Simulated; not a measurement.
# Layer-resolved density of states of Ni(210)

The density of states of Ni(210), projected onto the atoms of each layer (PBE-D3(BJ), 18 × 16 k-points in the plane). Symbols along the top name the layers, the dashed line is the Fermi level. The brightest or darkest 1 % of values share one colour.

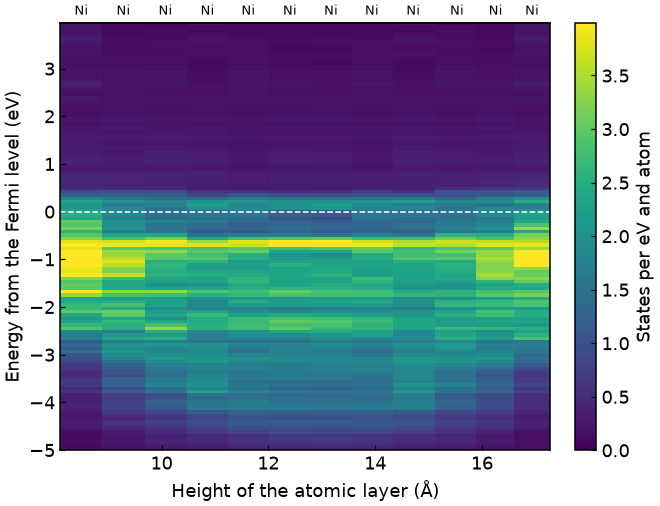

Within 1 eV of the Fermi level the lowest layer holds 2.21 states per eV and atom, the topmost 2.11 and the middle one 1.45. Near the lower face the layers keep the bulk's spacing, near the upper one they are relaxed.

Unless a measurement is named, the values are calculated.

Measured cost: 20 min on 4 threads of Arm Neoverse V2, shared host (SCF and DOS, PBE-D3(BJ), spin-polarised, Ni, 12 atoms, k-mesh 18×16×1, cutoff 420 eV).
